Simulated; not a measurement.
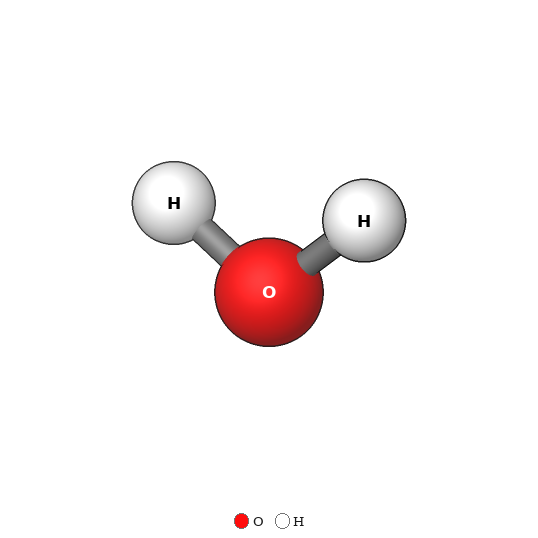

The computed structure is the end point of a PBE0-D4/def2-TZVP optimisation. Method: RKS PBE0-D4/def2-TZVP.

Question: What is the harmonic zero-point energy?

Answer: 56.4 kJ/mol.

Question: Estimate the dipole moment.

Answer: 2.07 D.

The PBE0-D4/def2-TZVP vibrational analysis behind this (3 atoms in its input) needed 0.9 s of wall time on 4 threads of Arm Neoverse V2. The host was shared, so the time is rough. The program was a development build.
